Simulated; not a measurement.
TiH3ClO3: molecular dynamics (part 1 of 2)

The run: molecular dynamics of TiH3ClO3. Method and program: RHF/def2-SVP.

One setting was made poor on purpose. It belongs to a series of runs on one base structure; here: dynamics from the start. Figures and captions count atoms from 1; the log counts them from 0 in places.

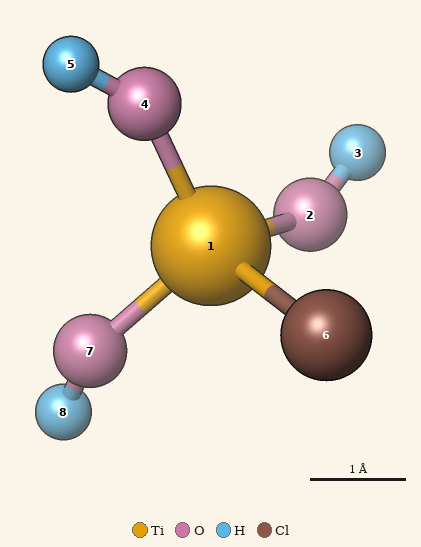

Fig. 1: The input geometry (ball-and-stick view, seen at a tilt; atoms are numbered from 1 in the order of the input). Sticks mark near contacts.

The input:
```yaml
crystal:
  periodic: [false, false, false]
  atoms:
    - { symbol: Ti, position_ang: [-0.153315, -0.141506, 0.061623] }
    - { symbol: O, position_ang: [-0.452133, -0.033303, 1.783587] }
    - { symbol: H, position_ang: [-0.091572, 0.190364, 2.626186] }
    - { symbol: O, position_ang: [1.570744, -0.173177, -0.243316] }
    - { symbol: H, position_ang: [2.26459, -0.550071, -0.759626] }
    - { symbol: Cl, position_ang: [-1.045993, 1.659946, -0.953901] }
    - { symbol: O, position_ang: [-0.89893, -1.588724, -0.583102] }
    - { symbol: H, position_ang: [-1.544991, -2.26223, -0.445351] }
basis:
  gaussian: { orbitals: def2-SVP }
hamiltonian:
  xc: hf
md:
  timestep: 4.0
  n_steps: 40
  ensemble: nve
  temperature: 1500.0
  initial_velocities: maxwell_boltzmann
  seed: 562122
```

Run on 2 threads of Arm Neoverse V1, 24 GiB of memory available, shared host.

Run as:
```bash
dft run input.yaml --threads 2 --pin off --max-ram 3072MiB --backend cpu --events-out ev --progress --plain --runs-dir out
```

What the program printed:
```
Engine: dft, aarch64-unknown-linux-gnu
Functional definition: HF
  exchange = exact_x
  correlation = 0
1154 factors; integrals over basis functions are off by at most 2.7e-4 eV
mean field evaluation 1: about -41733.2085 eV, gradient 6.9e1 eV
mean field evaluation 2: about -41733.3051 eV, gradient 6.9e1 eV
mean field evaluation 4: about -41742.5765 eV, gradient 6.6e0 eV
mean field evaluation 8: about -41742.7169 eV, gradient 6.1e-1 eV
mean field -41742.71843444 eV, -1534.0166082349 hartree, gradient 6.4e-5 eV, S^2 0.000000; 0 other end points of the search recorded, 0 dependent functions left out
the calculation of the forces begins
reference -41742.71843444 eV, -1534.0166082349 hartree; 33, 33 occupied and 73, 73 virtual orbitals, 1154 factors
md step     0: t =     0.00 fs  T =  1500.0 K  F+E_penalty+E_count = -41742.71843444 eV  E_kin = 1.163340 eV  conserved = -41741.55509445 eV  (40 SCF iters)
these checks for a lower state are left out or cut short: starts, cluster_reference, orbital_swaps, neighbouring_geometries, increment
1154 factors; integrals over basis functions are off by at most 3.5e-4 eV
mean field evaluation 16: about -41740.4893 eV, gradient 4.1e-3 eV
mean field -41740.67480260 eV, -1533.9415061500 hartree, gradient 1.5e-5 eV, S^2 0.000000; 0 other end points of the search recorded, 0 dependent functions left out
[... from here on the field's lines of each further geometry are left out, up to the last ...]
md step     1: t =     4.00 fs  T =  4951.3 K  F+E_penalty+E_count = -41740.67480260 eV  E_kin = 3.840044 eV  conserved = -41736.83475819 eV  (47 SCF iters)
md step     2: t =     8.00 fs  T = 28733231.5 K  F+E_penalty+E_count = -41583.92145673 eV  E_kin = 22284.344844 eV  conserved = -19299.57661264 eV  (88 SCF iters)
md step     3: t =    12.00 fs  T = 584544048.4 K  F+E_penalty+E_count = -39751.59217198 eV  E_kin = 453348.978406 eV  conserved = 413597.38623382 eV  (308 SCF iters)
md step     4: t =    16.00 fs  T = 2002923352.9 K  F+E_penalty+E_count = -41695.22059298 eV  E_kin = 1553387.222781 eV  conserved = 1511692.00218812 eV  (2953 SCF iters)
md step     5: t =    20.00 fs  T = 2002923257.9 K  F+E_penalty+E_count = -41695.15221003 eV  E_kin = 1553387.149082 eV  conserved = 1511691.99687160 eV  (1718 SCF iters)
md step     6: t =    24.00 fs  T = 2002923260.5 K  F+E_penalty+E_count = -41695.15446681 eV  E_kin = 1553387.151047 eV  conserved = 1511691.99658045 eV  (1322 SCF iters)
md step     7: t =    28.00 fs  T = 2002923350.3 K  F+E_penalty+E_count = -41695.22275176 eV  E_kin = 1553387.220745 eV  conserved = 1511691.99799300 eV  (1135 SCF iters)
md step     8: t =    32.00 fs  T = 2002923565.7 K  F+E_penalty+E_count = -41695.38212508 eV  E_kin = 1553387.387790 eV  conserved = 1511692.00566518 eV  (1239 SCF iters)
md step     9: t =    36.00 fs  T = 2002924105.2 K  F+E_penalty+E_count = -41695.76339190 eV  E_kin = 1553387.806216 eV  conserved = 1511692.04282428 eV  (944 SCF iters)
md step    10: t =    40.00 fs  T = 2002925141.0 K  F+E_penalty+E_count = -41696.64475511 eV  E_kin = 1553388.609539 eV  conserved = 1511691.96478378 eV  (549 SCF iters)
md step    11: t =    44.00 fs  T = 2002925151.2 K  F+E_penalty+E_count = -41697.00978673 eV  E_kin = 1553388.617408 eV  conserved = 1511691.60762167 eV  (940 SCF iters)
md step    12: t =    48.00 fs  T = 2002922119.6 K  F+E_penalty+E_count = -41693.47433634 eV  E_kin = 1553386.266244 eV  conserved = 1511692.79190751 eV  (772 SCF iters)
md step    13: t =    52.00 fs  T = 2002925123.0 K  F+E_penalty+E_count = -41696.96182492 eV  E_kin = 1553388.595555 eV  conserved = 1511691.63373035 eV  (928 SCF iters)
md step    14: t =    56.00 fs  T = 2002924999.2 K  F+E_penalty+E_count = -41696.51096148 eV  E_kin = 1553388.499521 eV  conserved = 1511691.98855922 eV  (891 SCF iters)
md step    15: t =    60.00 fs  T = 2002923907.9 K  F+E_penalty+E_count = -41695.58973480 eV  E_kin = 1553387.653166 eV  conserved = 1511692.06343088 eV  (1098 SCF iters)
md step    16: t =    64.00 fs  T = 2002923308.0 K  F+E_penalty+E_count = -41695.16135643 eV  E_kin = 1553387.187935 eV  conserved = 1511692.02657895 eV  (627 SCF iters)
md step    17: t =    68.00 fs  T = 2002923005.9 K  F+E_penalty+E_count = -41694.93455310 eV  E_kin = 1553386.953627 eV  conserved = 1511692.01907424 eV  (843 SCF iters)
md step    18: t =    72.00 fs  T = 2002922806.5 K  F+E_penalty+E_count = -41694.78180821 eV  E_kin = 1553386.798958 eV  conserved = 1511692.01714991 eV  (453 SCF iters)
md step    19: t =    76.00 fs  T = 2002922663.5 K  F+E_penalty+E_count = -41694.67191781 eV  E_kin = 1553386.688105 eV  conserved = 1511692.01618683 eV  (963 SCF iters)
md step    20: t =    80.00 fs  T = 2002922558.0 K  F+E_penalty+E_count = -41694.59074796 eV  E_kin = 1553386.606280 eV  conserved = 1511692.01553180 eV  (775 SCF iters)
md step    21: t =    84.00 fs  T = 2002922478.1 K  F+E_penalty+E_count = -41694.52923376 eV  E_kin = 1553386.544307 eV  conserved = 1511692.01507303 eV  (480 SCF iters)
md step    22: t =    88.00 fs  T = 2002922415.8 K  F+E_penalty+E_count = -41694.48120641 eV  E_kin = 1553386.495972 eV  conserved = 1511692.01476511 eV  (273 SCF iters)
md step    23: t =    92.00 fs  T = 2002922365.8 K  F+E_penalty+E_count = -41694.44253686 eV  E_kin = 1553386.457158 eV  conserved = 1511692.01462092 eV  (482 SCF iters)
md step    24: t =    96.00 fs  T = 2002922324.6 K  F+E_penalty+E_count = -41694.41072202 eV  E_kin = 1553386.425221 eV  conserved = 1511692.01449929 eV  (476 SCF iters)
md step    25: t =   100.00 fs  T = 2002922290.1 K  F+E_penalty+E_count = -41694.38407587 eV  E_kin = 1553386.398499 eV  conserved = 1511692.01442274 eV  (483 SCF iters)
md step    26: t =   104.00 fs  T = 2002922261.0 K  F+E_penalty+E_count = -41694.36157294 eV  E_kin = 1553386.375943 eV  conserved = 1511692.01437049 eV  (536 SCF iters)
md step    27: t =   108.00 fs  T = 2002922236.4 K  F+E_penalty+E_count = -41694.34251408 eV  E_kin = 1553386.356844 eV  conserved = 1511692.01433004 eV  (475 SCF iters)
md step    28: t =   112.00 fs  T = 2002922215.6 K  F+E_penalty+E_count = -41694.32633265 eV  E_kin = 1553386.340668 eV  conserved = 1511692.01433526 eV  (486 SCF iters)
md step    29: t =   116.00 fs  T = 2002922197.9 K  F+E_penalty+E_count = -41694.31265561 eV  E_kin = 1553386.326959 eV  conserved = 1511692.01430364 eV  (454 SCF iters)
md step    30: t =   120.00 fs  T = 2002922182.9 K  F+E_penalty+E_count = -41694.30103281 eV  E_kin = 1553386.315308 eV  conserved = 1511692.01427484 eV  (668 SCF iters)
md step    31: t =   124.00 fs  T = 2002922170.0 K  F+E_penalty+E_count = -41694.29110543 eV  E_kin = 1553386.305355 eV  conserved = 1511692.01424923 eV  (898 SCF iters)
md step    32: t =   128.00 fs  T = 2002922159.0 K  F+E_penalty+E_count = -41694.28255513 eV  E_kin = 1553386.296785 eV  conserved = 1511692.01423024 eV  (386 SCF iters)
md step    33: t =   132.00 fs  T = 2002922149.4 K  F+E_penalty+E_count = -41694.27511819 eV  E_kin = 1553386.289330 eV  conserved = 1511692.01421201 eV  (598 SCF iters)
md step    34: t =   136.00 fs  T = 2002922140.9 K  F+E_penalty+E_count = -41694.26856835 eV  E_kin = 1553386.282766 eV  conserved = 1511692.01419740 eV  (904 SCF iters)
md step    35: t =   140.00 fs  T = 2002922133.4 K  F+E_penalty+E_count = -41694.26272749 eV  E_kin = 1553386.276914 eV  conserved = 1511692.01418602 eV  (392 SCF iters)
md step    36: t =   144.00 fs  T = 2002922126.5 K  F+E_penalty+E_count = -41694.25745684 eV  E_kin = 1553386.271634 eV  conserved = 1511692.01417733 eV  (584 SCF iters)
md step    37: t =   148.00 fs  T = 2002922120.3 K  F+E_penalty+E_count = -41694.25265051 eV  E_kin = 1553386.266821 eV  conserved = 1511692.01417079 eV  (619 SCF iters)
md step    38: t =   152.00 fs  T = 2002922114.6 K  F+E_penalty+E_count = -41694.24822873 eV  E_kin = 1553386.262395 eV  conserved = 1511692.01416588 eV  (398 SCF iters)
md step    39: t =   156.00 fs  T = 2002922109.3 K  F+E_penalty+E_count = -41694.24413158 eV  E_kin = 1553386.258294 eV  conserved = 1511692.01416217 eV  (805 SCF iters)
the calculation of the forces begins
reference -41694.24031377 eV, -1532.2350701601 hartree; 33, 33 occupied and 73, 73 virtual orbitals, 1105 factors
1105 factors; integrals over basis functions are off by at most 6.1e-5 eV
mean field evaluation 1856: about -41694.2099 eV, gradient 5.7e-1 eV
mean field evaluation 1888: about -41694.2183 eV, gradient 8.1e-1 eV
mean field evaluation 1920: about -41694.2403 eV, gradient 1.3e-4 eV
mean field evaluation 1952: about -41694.2083 eV, gradient 4.7e0 eV
mean field evaluation 1984: about -41694.2394 eV, gradient 4.0e-1 eV
mean field evaluation 2016: about -41678.3588 eV, gradient 9.8e-1 eV
mean field evaluation 2048: about -41654.4955 eV, gradient 4.2e1 eV
mean field evaluation 2080: about -41648.0579 eV, gradient 4.2e1 eV
mean field evaluation 2112: about -36603.5564 eV, gradient 3.6e2 eV
mean field evaluation 2144: about -41694.2403 eV, gradient 5.5e-3 eV
mean field -41694.24031377 eV, -1532.2350701601 hartree, gradient 7.8e-6 eV, S^2 0.000000; 3 other end points of the search recorded, 0 dependent functions left out
the calculation of the forces begins
reference -41694.24031377 eV, -1532.2350701601 hartree; 33, 33 occupied and 73, 73 virtual orbitals, 1105 factors
md step    40: t =   160.00 fs  T = 2002922104.4 K  F+E_penalty+E_count = -41694.24031377 eV  E_kin = 1553386.254473 eV  conserved = 1511692.01415932 eV  (1060 SCF iters)
```

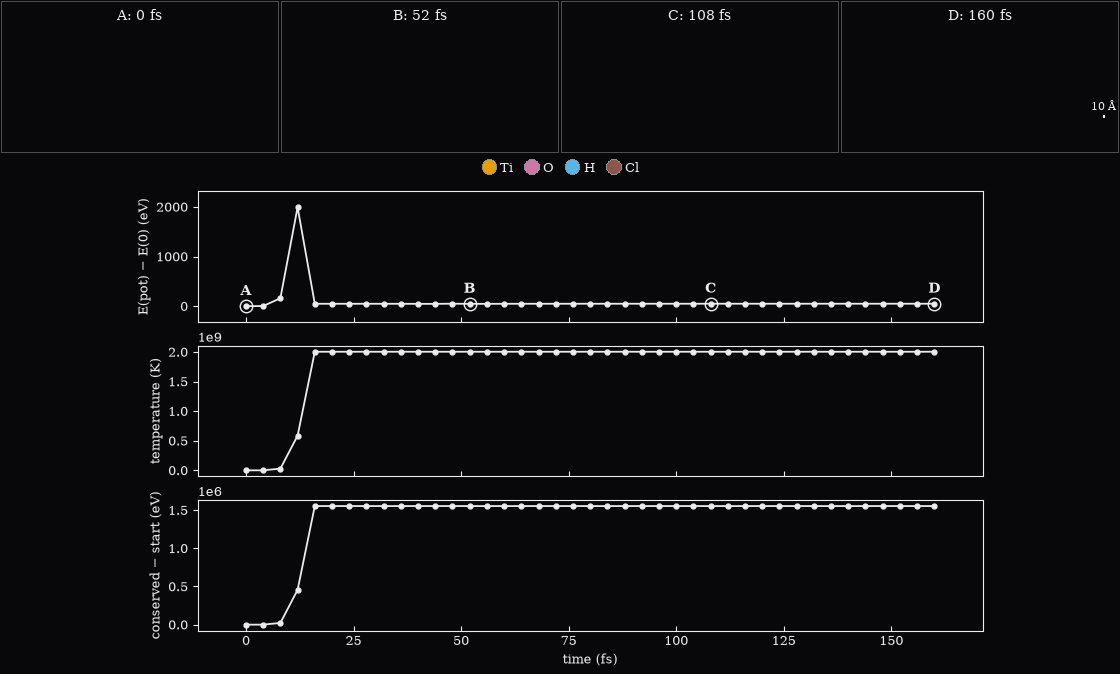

Fig. 2: Frames of the molecular dynamics (ball-and-stick, seen at a tilt) above the curves, on which the letters mark them. The trajectory kept here has 41 frames over 160 fs. The temperature starts at 1500 K, ranges from 1500 to 2002925151 K and averages 2002922231 K over the second half. The potential energy ends 48.478 eV above its first value. The conserved quantity stays within 1.6e+06 eV. After an unweighted best fit of the last frame on the first, the root-mean-square displacement is 2935.69 Å, and H5 has moved furthest (5804.24 Å).

```
Total energy: -41694.24031377 eV, -1532.2350701601 hartree
Atom 0 at  1447.909104  -745.713052  -778.583500 Å, force    -0.000000     0.000000     0.000000 eV/Å
Atom 1 at -4332.243112  2231.717609  2273.258898 Å, force     0.000000    -0.000000    -0.000000 eV/Å
Atom 2 at     4.722373   -21.948791   965.213582 Å, force     0.000000    -0.000000    -0.000002 eV/Å
Atom 3 at  -356.401465    68.510813   111.264013 Å, force     0.000000    -0.000000    -0.000000 eV/Å
Atom 4 at  5680.385338 -1066.956977 -1778.039852 Å, force    -0.000000     0.000000     0.000000 eV/Å
Atom 5 at    -0.914906     2.460556    -1.083014 Å, force     0.001592    -0.011675    -0.003826 eV/Å
Atom 6 at     0.239960    -2.004993    -2.865707 Å, force    -0.002655     0.010280     0.004102 eV/Å
Atom 7 at   -35.422853   -42.790092     7.861872 Å, force     0.001064     0.001396    -0.000275 eV/Å
Dipole moment:   445.968067  -132.908937  -115.563492 e Å
```

Trajectory as extended XYZ (Å, eV, eV/Å), 24 of the 41 frames kept, from step=0 to step=40:
```
8
Properties=species:S:1:pos:R:3:forces:R:3 step=0 time_fs=0.0 energy=-41742.71843 temperature=1500.0
Ti   -0.1533   -0.1415    0.0616   -0.0013   0.0033  -0.0017
O    -0.4521   -0.0333    1.7836   -0.0005  -0.0006   0.0019
H    -0.0916    0.1904    2.6262    0.0005   0.0000   0.0003
O     1.5707   -0.1732   -0.2433    0.0026  -0.0008  -0.0002
H     2.2646   -0.5501   -0.7596   -0.0001   0.0002   0.0004
Cl   -1.0460    1.6599   -0.9539   -0.0004   0.0005  -0.0002
O    -0.8989   -1.5887   -0.5831    0.0001  -0.0020  -0.0010
H    -1.5450   -2.2622   -0.4454   -0.0009  -0.0006   0.0005
8
Properties=species:S:1:pos:R:3:forces:R:3 step=2 time_fs=8.0 energy=-41583.92146 temperature=28733231.5
Ti   -0.1807   -0.1184    0.0900    4.0956  -0.4261  -0.7916
O    -0.4050   -0.0254    1.8018   -2.8058   2.6551 -167.0480
H    -0.3980   -0.0339    2.3056    2.3551  -2.7575 168.3327
O     1.6333   -0.1206   -0.3045  -982.1255 185.6721 309.0052
H     1.8885   -0.1689   -0.3848  979.8834 -185.7656 -308.3887
Cl   -1.0041    1.5624   -0.9466   -0.8775   1.7078  -0.7779
O    -0.9114   -1.4298   -0.6586   -1.9033  -2.8660  -0.1098
H    -2.5813   -3.5698   -0.2264    1.3780   1.7803  -0.2218
8
Properties=species:S:1:pos:R:3 step=3 time_fs=12.0 energy=-39751.59217 temperature=584544048.4
Ti   -0.1785   -0.1096    0.0998
O    -0.4051    0.0071    0.2217
H    -0.2633   -0.6106   27.6454
O    -7.7886    1.6855    2.6315
H   151.3227  -28.2423  -47.1652
Cl   -0.9878    1.5228   -0.9471
O    -0.8974   -1.3314   -0.7058
H    -3.4965   -4.6897   -0.0022
8
Properties=species:S:1:pos:R:3:forces:R:3 step=5 time_fs=20.0 energy=-41695.15221 temperature=2002923257.9
Ti   78.0965  -40.4124  -41.9912   -0.0001   0.0000   0.0000
O  -234.5585  120.6401  123.0886    0.0000   0.0000   0.0000
H     0.0062   -1.7640   78.3250    0.0000   0.0000  -0.0002
O   -26.6326    5.2977    8.5035    0.0000   0.0000   0.0000
H   450.1910  -84.3891 -140.7260    0.0000   0.0000   0.0000
Cl   -0.9702    1.4719   -0.9653   -0.0078  -0.6838   0.0503
O    -0.8625   -1.1363   -0.7996   -0.0253   0.6197  -0.0394
H    -5.2836   -6.8496    0.4414    0.0331   0.0641  -0.0107
```

Run time: the run behind this (8 atoms in its input) took 14 min of wall time on 2 threads of Arm Neoverse V1. The machine was shared, and the program was a development build.
